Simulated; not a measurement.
# Bi2BH2: from a guess to a relaxed structure, part 3 of 3

Aim: relax a trial structure of Bi2BH2 and see where it ends.

DFT PBE, scalar-relativistic, plane waves, PAW. Earlier steps stand in the parts before.

## (4) Final relaxation

The end of the coarse run is made exact in the group found at a tolerance of 0.06 Å and reduced to its primitive cell.

Contents of input.yaml:

```yaml
crystal:
  lattice:
    - [3.753763467, 0.0, 0.0]
    - [-1.8768817335, 3.2508545222, 0.0]
    - [0.0, 0.0, 6.4759645834]
  atoms:
    - { symbol: B, position: [0.0, 0.0, 0.0] }
    - { symbol: Bi, position: [0.3333333333, 0.6666666667, 0.2194681033] }
    - { symbol: Bi, position: [0.6666666667, 0.3333333333, 0.7805318967] }
    - { symbol: H, position: [0.3333333333, 0.6666666667, 0.623261958] }
    - { symbol: H, position: [0.6666666667, 0.3333333333, 0.376738042] }
basis:
  ecutwfc: 420
kpoints:
  mp_grid: { grid: [12, 12, 6] }
hamiltonian:
  xc: pbe
scf:
  occupations: { method: gaussian, width: 0.1 }
output:
  forces: true
  stress: true
  eigenvalues: true
  write_density: true
  write_potential: true
  elf: true
  volumetric_format: npy
relax:
  adjacent_minimum: "off"
  f_tol: 0.01
  max_steps: 80
  cell: { stress_tol: 0.05 }
```

Launch:

```sh
$ dft run input.yaml --threads 1 --pin off --max-ram 2560MiB --backend cpu --events-out ev --progress --plain --runs-dir out
```

Output:

```text
Warning: RAYON_NUM_THREADS=1 ignored (pool sized by the plan → 1); use --threads N
Engine: dft, aarch64-unknown-linux-gnu
Pseudopotentials: kind: paw
Pseudopotential: B, paw, valence charge 3, recommended cutoff 420 eV (normal), B.paw
Pseudopotential: Bi, paw, valence charge 15, recommended cutoff 420 eV (normal), Bi.paw
Pseudopotential: H, paw, valence charge 1, recommended cutoff 420 eV (normal), H.paw
Functional definition: PBE
  parameter kappa = 0.804
  parameter beta = 0.06672455060314922
  exchange = pbe_x(kappa = kappa, mu = beta*pi^2/3)
  correlation = pbe_c(beta = beta)
Crystal: 5 atoms, lattice volume = 79.026 Å³
Basis set: ecut = 420 eV, 1581 PW (Γ), exchange–correlation on 54×54×90 points (8 copies of the dense FFT grid, shifted against one another)
Bands: 23, of which v1, the nominal top of the filled ones, is band 18 counted from 1 (17 counted from 0)
Symmetry: 12 space group operations
Space group: P-3m1 (ITA 164), of the structure as read, at distance tolerance 4.3e-5 Å
k-points: 100 of 864
Non-local potential: B, projectors of the file, l = 0: 2, l = 1: 2, l = 2: 1
Non-local potential: Bi, projectors of the file, l = 0: 2, l = 1: 2, l = 2: 2, l = 3: 2
Non-local potential: H, projectors of the file, l = 0: 2, l = 1: 1
PAW form: soft (Blöchl's): semilocal exchange-correlation on the pseudo side does not see the compensation charge
PAW one-centre angular grid: B, 110 points (default); XC on 64 Gauss nodes
PAW one-centre angular grid: Bi, 590 points (default); XC on 64 Gauss nodes
PAW one-centre angular grid: H, 110 points (default); XC on 64 Gauss nodes
Initial density: superposition of atomic densities (neutral atoms: chi_scale 0, normalization atom), corrected by the library's trained network
Initial wavefunctions: pseudopotential atomic-orbital guess
Functional: x = pbe(κ = 0.804, μ = 0.2195149727645171), c = pbe(β = 0.06672455060314922)
SCF iter   1: F=—  HF=-24976.885334 eV  |F-HF|=—  |Δ(HF+E_count)|=         —  Δρ=4.37e-3  dr2=6.25e-2  ethr=1.77e-3  ⟨swp⟩=6.1  Hψ=11173  notcnv=0
preconditioner: auto → LDOS  [metal: Δε(μ)=0.024 eV  Ē_g=18.824 eV  σ=0.100 eV  W_gap=0.14  n_scr=22 (ndim 8)  ℏωp=24.7 eV  f_vac=0.016  D(μ)=1.46/eV (n_scr^D=2)  β→1.0]
SCF iter   2: F=—  HF=-24976.874136 eV  |F-HF|=—  |Δ(HF+E_count)|=   1.12e-2  Δρ=1.92e-3  dr2=5.83e-3  ethr=1.78e-4  ⟨swp⟩=2.9  Hψ=5130  notcnv=0  defer=125
SCF iter   3: F=—  HF=-24976.873386 eV  |F-HF|=—  |Δ(HF+E_count)|=   7.50e-4  Δρ=1.09e-3  dr2=1.99e-3  ethr=1.67e-5  ⟨swp⟩=2.0  Hψ=3913  notcnv=0  defer=125
SCF iter   4: F=—  HF=-24976.872914 eV  |F-HF|=—  |Δ(HF+E_count)|=   4.73e-4  Δρ=3.09e-4  dr2=1.84e-4  ethr=5.69e-6  ⟨swp⟩=2.1  Hψ=3916  notcnv=0  defer=125
SCF iter   5: F=—  HF=-24976.872872 eV  |F-HF|=—  |Δ(HF+E_count)|=   4.17e-5  Δρ=4.98e-5  dr2=4.01e-6  ethr=5.25e-7  ⟨swp⟩=2.5  Hψ=3847  notcnv=0  defer=125
SCF iter   6: F=—  HF=-24976.872841 eV  |F-HF|=—  |Δ(HF+E_count)|=   3.08e-5  Δρ=6.28e-6  dr2=2.72e-8  ethr=2.86e-10  ⟨swp⟩=13.0  Hψ=20739  notcnv=0
SCF iter   7: F=-24976.872841 eV  HF=-24976.872841 eV  |F-HF|=8.99e-10  |Δ(HF+E_count)|=   4.86e-9  Δρ=1.23e-6  dr2=1.04e-9  ethr=7.77e-11  ⟨swp⟩=6.1  Hψ=14138  notcnv=0
SCF 1 converged in 7 iterations: F = -24976.872841 eV  dr2 = 1.04e-9
relax step   1: F+E_penalty+E_count = -24976.87284123 eV  Δ(F+E_penalty+E_count) = +0.000e0 eV  max|allowed force component| = 4.628e-2 eV/Å  Δτ_max = 0.0000 Å  P = -0.034 GPa  Ω = 79.026 Å³  (7 SCF iters, dr2 threshold 1.00e-7 eV, accepted)
Crystal: 5 atoms, lattice volume = 79.042 Å³
Basis set: ecut = 420 eV, 1557 PW (Γ), exchange–correlation on 54×54×90 points (8 copies of the dense FFT grid, shifted against one another)
Initial density: handed on by an earlier stage of this run
Initial wavefunctions: those handed on with the density
iter 1 solved again at ethr=8.55e-6 eV; its pass at ethr=3.10e-3 eV (dr2=2.99e-3 eV) is discarded
SCF iter   1: F=—  HF=-24976.872195 eV  |F-HF|=—  |Δ(HF+E_count)|=         —  Δρ=1.89e-3  dr2=2.91e-3  ethr=8.55e-6  ⟨swp⟩=1.8  Hψ=13425  notcnv=0
preconditioner: auto → LDOS  [metal: Δε(μ)=0.047 eV  Ē_g=18.887 eV  σ=0.100 eV  W_gap=0.26  n_scr=22 (ndim 8)  ℏωp=24.7 eV  f_vac=0.023  D(μ)=1.48/eV (n_scr^D=2)  β→1.0]
SCF iter   2: F=—  HF=-24976.871431 eV  |F-HF|=—  |Δ(HF+E_count)|=   7.64e-4  Δρ=2.98e-4  dr2=5.00e-5  ethr=8.32e-6  ⟨swp⟩=2.0  Hψ=2903  notcnv=0
SCF iter   3: F=—  HF=-24976.871446 eV  |F-HF|=—  |Δ(HF+E_count)|=   1.52e-5  Δρ=1.01e-4  dr2=1.45e-5  ethr=1.43e-7  ⟨swp⟩=2.0  Hψ=4047  notcnv=0
SCF iter   4: F=—  HF=-24976.871444 eV  |F-HF|=—  |Δ(HF+E_count)|=   1.89e-6  Δρ=4.43e-5  dr2=1.93e-6  ethr=4.15e-8  ⟨swp⟩=2.0  Hψ=4029  notcnv=0
SCF iter   5: F=—  HF=-24976.871444 eV  |F-HF|=—  |Δ(HF+E_count)|=   6.04e-7  Δρ=1.54e-5  dr2=1.90e-7  ethr=5.51e-9  ⟨swp⟩=2.4  Hψ=4063  notcnv=0
SCF iter   6: F=-24976.871444 eV  HF=-24976.871444 eV  |F-HF|=6.53e-9  |Δ(HF+E_count)|=   5.02e-8  Δρ=3.82e-6  dr2=1.18e-8  ethr=4.26e-10  ⟨swp⟩=9.5  Hψ=15479  notcnv=0
SCF 2 converged in 6 iterations: F = -24976.871444 eV  dr2 = 1.18e-8
relax step   2: F+E_penalty+E_count = -24976.87144384 eV  Δ(F+E_penalty+E_count) = +1.397e-3 eV  max|allowed force component| = 1.329e-1 eV/Å  Δτ_max = 0.0416 Å  P = +0.311 GPa  Ω = 79.042 Å³  energy of the carried Pulay correction = -9.691e-6 eV  (6 SCF iters, dr2 threshold 1.49e-7 eV, rejected (line search))
Crystal: 5 atoms, lattice volume = 78.975 Å³
iter 1 solved again at ethr=2.78e-6 eV; its pass at ethr=3.10e-3 eV (dr2=9.74e-4 eV) is discarded
SCF iter   1: F=—  HF=-24976.874412 eV  |F-HF|=—  |Δ(HF+E_count)|=         —  Δρ=1.05e-3  dr2=8.31e-4  ethr=2.78e-6  ⟨swp⟩=2.3  Hψ=13263  notcnv=0
preconditioner: auto → LDOS  [metal: Δε(μ)=0.053 eV  Ē_g=18.874 eV  σ=0.100 eV  W_gap=0.29  n_scr=22 (ndim 8)  ℏωp=24.7 eV  f_vac=0.020  D(μ)=1.46/eV (n_scr^D=2)  β→1.0]
SCF iter   2: F=—  HF=-24976.874219 eV  |F-HF|=—  |Δ(HF+E_count)|=   1.93e-4  Δρ=1.72e-4  dr2=1.45e-5  ethr=2.37e-6  ⟨swp⟩=2.0  Hψ=2993  notcnv=0
SCF iter   3: F=—  HF=-24976.874204 eV  |F-HF|=—  |Δ(HF+E_count)|=   1.51e-5  Δρ=3.57e-5  dr2=1.07e-6  ethr=4.15e-8  ⟨swp⟩=2.2  Hψ=3757  notcnv=0
SCF iter   4: F=—  HF=-24976.874226 eV  |F-HF|=—  |Δ(HF+E_count)|=   2.23e-5  Δρ=1.31e-5  dr2=1.84e-7  ethr=3.07e-9  ⟨swp⟩=2.0  Hψ=3981  notcnv=0
SCF iter   5: F=—  HF=-24976.874226 eV  |F-HF|=—  |Δ(HF+E_count)|=   2.80e-8  Δρ=4.51e-6  dr2=2.35e-8  ethr=5.27e-10  ⟨swp⟩=2.0  Hψ=4025  notcnv=0
SCF iter   6: F=—  HF=-24976.874226 eV  |F-HF|=—  |Δ(HF+E_count)|=   7.07e-9  Δρ=1.13e-6  dr2=8.60e-10  ethr=6.71e-11  ⟨swp⟩=2.0  Hψ=3998  notcnv=0
SCF iter   7: F=-24976.874226 eV  HF=-24976.874226 eV  |F-HF|=2.55e-11  |Δ(HF+E_count)|=  2.95e-10  Δρ=2.46e-7  dr2=3.86e-11  ethr=1.00e-12  ⟨swp⟩=5.2  Hψ=12716  notcnv=0
SCF 3 converged in 7 iterations: F = -24976.874226 eV  dr2 = 3.86e-11
relax step   3: F+E_penalty+E_count = -24976.87422592 eV  Δ(F+E_penalty+E_count) = -1.385e-3 eV  max|allowed force component| = 1.091e-2 eV/Å  Δτ_max = 0.0204 Å  P = +0.111 GPa  Ω = 78.975 Å³  energy of the carried Pulay correction = +3.015e-5 eV  (7 SCF iters, accepted)
[... 9 lines left out ...]
relax step   4: F+E_penalty+E_count = -24976.87428973 eV  Δ(F+E_penalty+E_count) = -6.381e-5 eV  max|allowed force component| = 2.124e-2 eV/Å  Δτ_max = 0.0085 Å  P = +0.000 GPa  Ω = 79.244 Å³  energy of the carried Pulay correction = -1.294e-4 eV  (5 SCF iters, dr2 threshold 4.03e-8 eV, accepted)
[... 9 lines left out ...]
relax step   5: F+E_penalty+E_count = -24976.87474828 eV  Δ(F+E_penalty+E_count) = -4.586e-4 eV  max|allowed force component| = 5.835e-3 eV/Å  Δτ_max = 0.0159 Å  P = -0.020 GPa  Ω = 79.550 Å³  energy of the carried Pulay correction = -3.107e-4 eV  (5 SCF iters, dr2 threshold 7.01e-8 eV, accepted)
[... 11 lines left out ...]
relax step   6: F+E_penalty+E_count = -24976.87490214 eV  Δ(F+E_penalty+E_count) = -1.539e-4 eV  max|allowed force component| = 8.336e-3 eV/Å  Δτ_max = 0.0293 Å  P = +0.045 GPa  Ω = 80.060 Å³  energy of the carried Pulay correction = -6.114e-4 eV  (6 SCF iters, dr2 threshold 8.56e-9 eV, accepted)
[... 9 lines left out ...]
relax step   7: F+E_penalty+E_count = -24976.87485531 eV  Δ(F+E_penalty+E_count) = +4.682e-5 eV  max|allowed force component| = 2.740e-3 eV/Å  Δτ_max = 0.0024 Å  P = +0.006 GPa  Ω = 80.186 Å³  energy of the carried Pulay correction = -6.853e-4 eV  (5 SCF iters, dr2 threshold 6.64e-9 eV, accepted)
Basis set: ecut = 420 eV, 1583 PW (Γ), exchange–correlation on 50×50×90 points (8 copies of the dense FFT grid, shifted against one another)
Initial wavefunctions: pseudopotential atomic-orbital guess (no wavefunctions were taken with the density)
iter 1 solved again at ethr=1.15e-7 eV; its pass at ethr=3.10e-3 eV (dr2=4.02e-5 eV) is discarded
SCF iter   1: F=—  HF=-24976.875394 eV  |F-HF|=—  |Δ(HF+E_count)|=         —  Δρ=1.62e-4  dr2=6.59e-7  ethr=1.15e-7  ⟨swp⟩=3.3  Hψ=18040  notcnv=0
preconditioner: auto → LDOS  [metal: Δε(μ)=0.010 eV  Ē_g=18.859 eV  σ=0.100 eV  W_gap=0.06  n_scr=22 (ndim 8)  ℏωp=24.5 eV  f_vac=0.025  D(μ)=1.53/eV (n_scr^D=2)  β→1.0]
SCF iter   2: F=—  HF=-24976.875656 eV  |F-HF|=—  |Δ(HF+E_count)|=   2.62e-4  Δρ=5.19e-6  dr2=2.17e-8  ethr=1.88e-9  ⟨swp⟩=2.8  Hψ=3976  notcnv=0
SCF iter   3: F=—  HF=-24976.875656 eV  |F-HF|=—  |Δ(HF+E_count)|=  5.68e-10  Δρ=2.29e-6  dr2=5.14e-9  ethr=6.21e-11  ⟨swp⟩=2.0  Hψ=4038  notcnv=0
SCF iter   4: F=—  HF=-24976.875656 eV  |F-HF|=—  |Δ(HF+E_count)|=   1.76e-9  Δρ=3.59e-7  dr2=1.66e-10  ethr=1.47e-11  ⟨swp⟩=2.0  Hψ=4031  notcnv=0
SCF iter   5: F=-24976.875656 eV  HF=-24976.875656 eV  |F-HF|=1.46e-11  |Δ(HF+E_count)|=  3.64e-12  Δρ=1.46e-7  dr2=2.31e-11  ethr=1.00e-12  ⟨swp⟩=7.8  Hψ=12225  notcnv=0
SCF 8 converged in 5 iterations: F = -24976.875656 eV  dr2 = 2.31e-11
relax step   8: F+E_penalty+E_count = -24976.87565610 eV  Δ(F+E_penalty+E_count) = -8.008e-4 eV  max|allowed force component| = 2.741e-3 eV/Å  Δτ_max = 0.0000 Å  P = +0.012 GPa  Ω = 80.186 Å³  stress off target by 1.24e-2 GPa  SCF on the basis re-selected at this cell (its energy is not comparable with the rows above)  (5 SCF iters)
basis re-selected at this cell: Δ(F+E_penalty+E_count) = -8.008e-4 eV, ΔP = +0.006 GPa vs the last step (what re-selecting the basis moved, of the pressure what is left beyond the Pulay correction that the steps carried, after the strain that the cell walked since its last selection, with what the two solves' SCF thresholds leave and, on support functions, any second-order correction that the steps lacked; it is no measure of the basis error at this ecutwfc). The dense FFT grid was sized anew with the basis: this SCF ran on 25×25×45 points, the steps before it on 27×27×45, so part of this shift can come from that change (see relax.cell in the input reference). This SCF's stress stands 1.24e-2 GPa from its target on what of the cell is left free (relax.cell.stress_tol is 5.00e-2 GPa) and its largest allowed force component is 2.74e-3 eV/Å (relax.f_tol is 1.00e-2 eV/Å): within both
SCF converged after 5 iterations
Free energy (F): -24976.875656 eV
Harris-Foulkes:  -24976.875656 eV  (|F-HF|=1.46e-11)
Internal energy: -24976.867995 eV  (E = F + TS)
E sigma→0 (E₀):  -24976.871825 eV
Entropy (-TS):   -0.007662 eV (-1.532 meV/atom)
Fermi energy:    9.775835 eV
--- Per-component energies (eV) ---
  E_band       = -196.868988
  E_kinetic    = 672.724868
  E_local      = -3162.343048  (includes V_loc(G=0)·N_el)
  E_nonlocal   = 1138.282840
  E_hartree    = 1039.536024
  E_xc         = -350.554444
  E_vxc        = -347.164392  (∫ρ·V_xc dr)
  E_paw        = -21406.721784  (= ΣΔE_a)
  E_vpaw       = -577.438362  (= ΣTr[D̂ρ^β])
  E_aug_tail   = -0.002918  (compensation charges beyond the density's cutoff)
  E_ewald      = -2907.789532
  E_smearing   = -0.007662  (= −TS)
  E_closure    = -0.000000  (closes the sum)
  Σ components = -24976.875656   (vs F -24976.875656, Δ=0.00e0)
--- Forces (eV/Å), atoms counted from 1 ---
  atom   1  B      0.00000000     0.00000000     0.00000000
  atom   2  Bi     0.00000000     0.00000000    -0.00274055
  atom   3  Bi    -0.00000000     0.00000000     0.00274055
  atom   4  H      0.00000000    -0.00000000    -0.00008071
  atom   5  H     -0.00000000     0.00000000     0.00008071
  max |Σ_I F_I| component: 4.63e-17 eV/Å
--- Stress (GPa, compression-positive) ---
        0.012441      -0.000000      -0.000000
       -0.000000       0.012441       0.000000
       -0.000000       0.000000       0.012064
  P = ⅓ Tr σ = 0.0123 GPa (0.123 kbar)
--- Band table (eV; the first three rows and the last of 100) ---
  k-point 0: bands = ["-13.1328", "-13.1306", "-13.1220", "-13.1220", "-13.1210", "-13.1210", "-13.0875", "-13.0875", "-13.0515", "-13.0515", "-3.9587", "-1.6410", "2.8698", "8.7516", "10.0138", "10.0138", "10.4399", "11.7164", "11.8795", "11.8795", "13.2006", "14.5932", "14.9890"]
  k-point 1: bands = ["-13.1339", "-13.1293", "-13.1227", "-13.1227", "-13.1209", "-13.1209", "-13.0865", "-13.0865", "-13.0519", "-13.0519", "-3.9119", "-1.7915", "3.2059", "8.1864", "10.0073", "10.0073", "10.4404", "11.9261", "11.9261", "11.9433", "13.0693", "14.7804", "14.8679"]
  k-point 2: bands = ["-13.1351", "-13.1278", "-13.1231", "-13.1231", "-13.1214", "-13.1214", "-13.0846", "-13.0846", "-13.0528", "-13.0528", "-3.8032", "-2.0831", "4.0385", "7.0270", "9.9947", "9.9947", "10.4458", "12.0261", "12.0261", "12.3021", "12.8391", "14.6326", "14.6326"]
  k-point 99: bands = ["-13.1572", "-13.1358", "-13.1358", "-13.0814", "-13.0798", "-13.0798", "-13.0714", "-13.0612", "-13.0487", "-13.0487", "-0.5726", "-0.5726", "2.8248", "4.2475", "4.2475", "6.2859", "9.1234", "9.1234", "11.7694", "11.7694", "12.4286", "13.4385", "16.5946"]
--- Relaxed structure (7 steps of the walk, 6 accepted, 1 SCFs on fresh bases) ---
  F+E_penalty+E_count = -24976.87565610 eV   max|allowed force component| = 2.741e-3 eV/Å   (the final SCF, on the basis selected at the relaxed cell)
  cell:  # Å, volume = 80.1860 Å³
    - [3.740057016384847, 2.014598051324628e-33, -5.1344586601877426e-18]
    - [-1.8700285081924235, 3.2389843877915103, 2.5672293300938675e-18]
    - [-8.857929576735702e-18, -3.3907994638756177e-33, 6.619288554218526]
  atoms:
    - { symbol: B, position: [-3.0499803594776735e-35, -8.750803835073098e-35, 4.636507688359277e-69] }
    - { symbol: Bi, position: [0.33333333333333326, 0.6666666666666665, 0.2152372902607625] }
    - { symbol: Bi, position: [0.6666666666666666, 0.33333333333333326, 0.7847627097392377] }
    - { symbol: H, position: [0.33333333333333326, 0.6666666666666665, 0.6349761869294313] }
    - { symbol: H, position: [0.6666666666666666, 0.33333333333333326, 0.3650238130705686] }
```

It took 77 s on 1 thread of Arm Neoverse V2, shared host; peak memory 0.45 GiB.

The steps of the relaxation:

| step | E - E(step 1) (eV/cell) | largest force component (eV/Å) | pressure (GPa) | volume (Å³) |
| --- | --- | --- | --- | --- |
| 1 | 0.0000 | 0.0463 | -0.03 | 79.03 |
| 2 | 0.0014 | 0.1329 | 0.31 | 79.04 |
| 3 | -0.0014 | 0.0109 | 0.11 | 78.98 |
| 4 | -0.0014 | 0.0212 | 0.00 | 79.24 |
| 5 | -0.0019 | 0.0058 | -0.02 | 79.55 |
| 6 | -0.0021 | 0.0083 | 0.04 | 80.06 |
| 7 | -0.0020 | 0.0027 | 0.01 | 80.19 |
| 8 | -0.0028 | 0.0027 | 0.01 | 80.19 |

Step 1 is the start. Step 8 repeats the geometry before it on a plane-wave basis chosen anew for that cell, so its energy need not be comparable with the rows above. Step 2 was tried and not accepted.

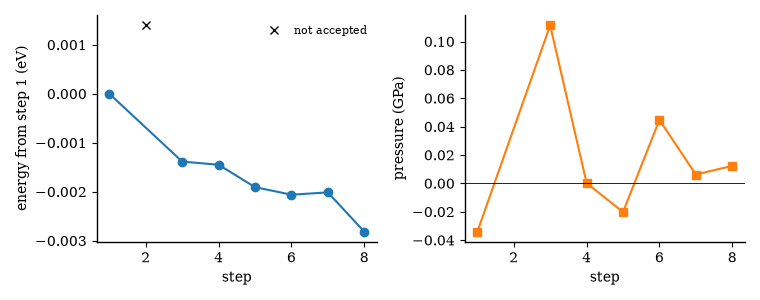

Energy and pressure along the relaxation.

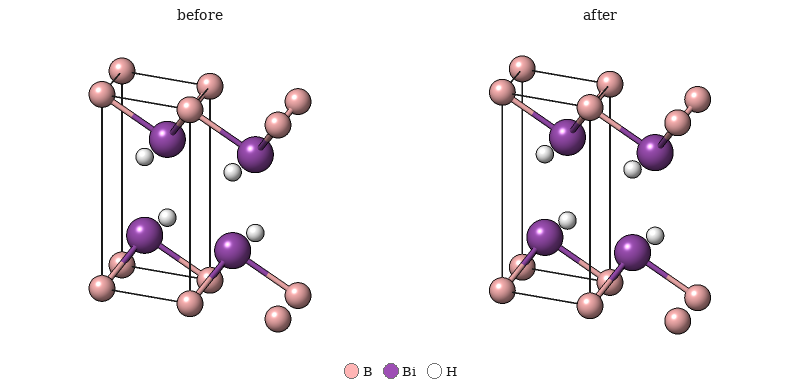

Before and after, at one scale.

|  | before | after | change |
| --- | --- | --- | --- |
| a (Å) | 3.754 | 3.740 | -0.4 % |
| b (Å) | 3.754 | 3.740 | -0.4 % |
| c (Å) | 6.476 | 6.619 | +2.2 % |
| volume (Å³/atom) | 15.81 | 16.04 | +1.5 % |
| shortest distance (Å) | 2.395 | 2.376 | -0.8 % |
| space group (0.01 Å) | P-3m1 | P-3m1 | same |

Forces and stress were held to the start's 12 operations: a distortion of lower symmetry was not tested.

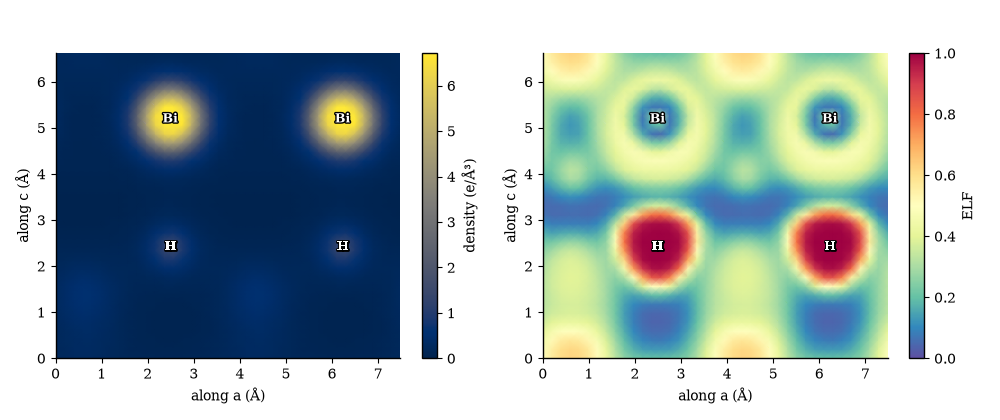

Density (left) and ELF (right) in a lattice plane of the grid's cell (edges 3.74 and 6.62 Å, at 0.333 of the third edge), which holds Bi and H. Only atoms in the plane are labelled; the density scale stops at 6.71 e/Å³. Both are smooth fields of the valence electrons: close to the nuclei they are not physical.

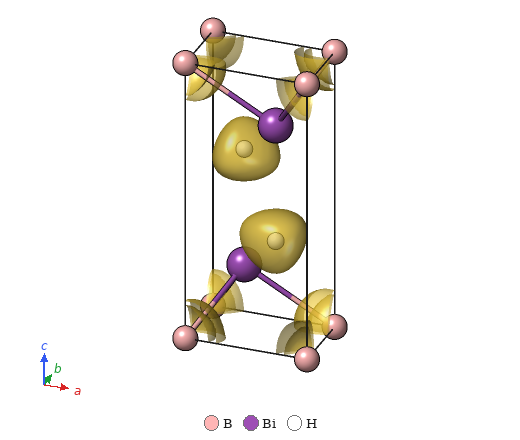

Surface of ELF = 0.70, drawn in one cell.

Maxima of ELF outside the ion cores: 1.00 at H; 0.76 in the shell around B, 0.8 Å from B.

## (5) Changing settings: ecutrho_ratio 8

input.yaml: that of step 4 with these lines changed.

```diff
@@ -13,2 +13,3 @@
   ecutwfc: 420
+  ecutrho_ratio: 8
 kpoints:
@@ -21,8 +22,4 @@
   forces: true
+  eigenvalues: true
   stress: true
-  eigenvalues: true
-  write_density: true
-  write_potential: true
-  elf: true
-  volumetric_format: npy
 relax:
```

Launch:

```sh
$ dft run input.yaml --threads 1 --pin off --max-ram 2560MiB --backend cpu --events-out ev --progress --plain --runs-dir out
```

Output, shortened:

```text
Warning: RAYON_NUM_THREADS=1 ignored (pool sized by the plan → 1); use --threads N
[...]
[... 5 set-up lines as earlier in the session ...]
[...]
Crystal: 5 atoms, lattice volume = 79.026 Å³
[...]
    - [-8.856228526323888e-18, -4.262719326015062e-33, 6.619261460584498]
  atoms:
    - { symbol: B, position: [4.5426897332761515e-35, 9.213646068945097e-35, -6.027098775297197e-20] }
    - { symbol: Bi, position: [0.33333333333333326, 0.6666666666666665, 0.21523785781758087] }
    - { symbol: Bi, position: [0.6666666666666665, 0.33333333333333326, 0.7847621421824194] }
    - { symbol: H, position: [0.33333333333333326, 0.6666666666666665, 0.6349750561169863] }
    - { symbol: H, position: [0.6666666666666665, 0.33333333333333326, 0.3650249438830136] }
```

Wall time 73 s (1 thread of Arm Neoverse V2, shared host); peak memory 0.51 GiB.

| run | ending | energy change | pressure (GPa) | gap (eV) | force (eV/Å) | cycles | time |
| --- | --- | --- | --- | --- | --- | --- | --- |
| step 4 | converged | 0 | 0.0 | 0.00 | 0.00 | - | 77 s |
| variant | converged | 0.0 meV/atom | 0.0 | 0.00 | 0.00 | - | 73 s |

Changing the numerical grids leaves the energy as it was (0.0 meV/atom).

## (6) Summary of results

This closing draws on all 3 parts. Changes of volume or cell count from the first structure of part 1.

```
                                                              quantity                                                                       value
                                symmetry at the end (tolerance 0.05 Å)                                                 space group P-3m1 (No. 164)
                                                     conventional cell  a = 3.740 Å, b = 3.740 Å, c = 6.619 Å, α = 90.00°, β = 90.00°, γ = 120.00°
                                                                volume                                                               16.04 Å³/atom
energy over the elements (uncorrected; H, N, O, F and Cl as molecules)                                                               +0.78 eV/atom
                                                       gap on the mesh                                                                none (metal)
```

What this shows: The space group P-3m1 (No. 164) is kept, and the volume per atom shrinks by 21.9 % from the first guess. With a positive formation energy it can't be a ground state. No finished test with a distortion of lower symmetry is shown, so the end may be a saddle point. The runs treat Bi without spin-orbit coupling.
